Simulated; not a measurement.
# Relaxation around an As vacancy in BAs

An As vacancy in BAs, a crystal with space group F4̄3m: charge state +1, in a supercell of 53 atoms whose total spin moment was set to 2 μB. The atoms were relaxed with r²SCAN.

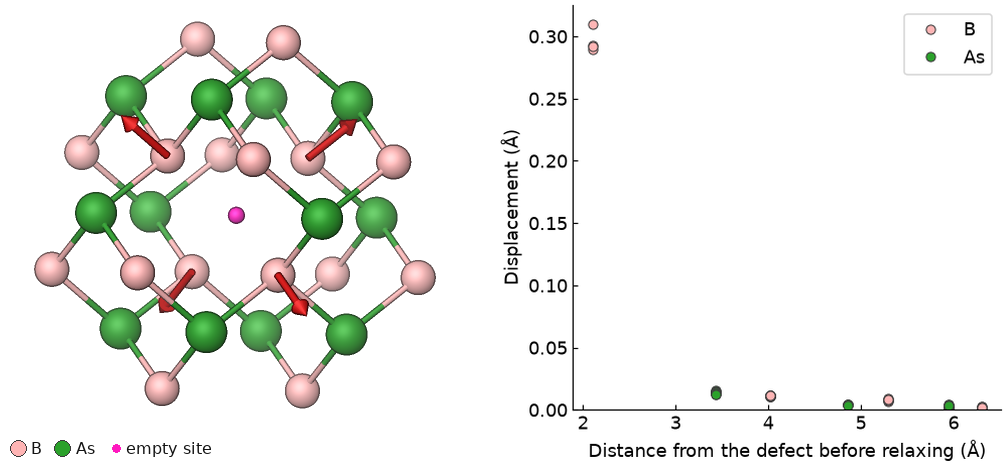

Left: the surroundings of the defect before relaxing, with arrows 5 times as long as the displacements. Right: how far each atom moves.

The nearest neighbours of the empty site are four B. Their distance from it grows from 2.10 to 2.40 Å on average. The largest displacement is 0.31 Å; beyond 5.1 Å, half the shortest distance between a defect and its periodic image, no atom moves by more than 0.01 Å.

Measured cost: 14 min on 4 threads of Arm Neoverse V2, shared host (relaxation of atoms, r2SCAN, spin-polarised, B27As26, 53 atoms, charge +1, k-mesh 2×2×2, cutoff 500 eV).
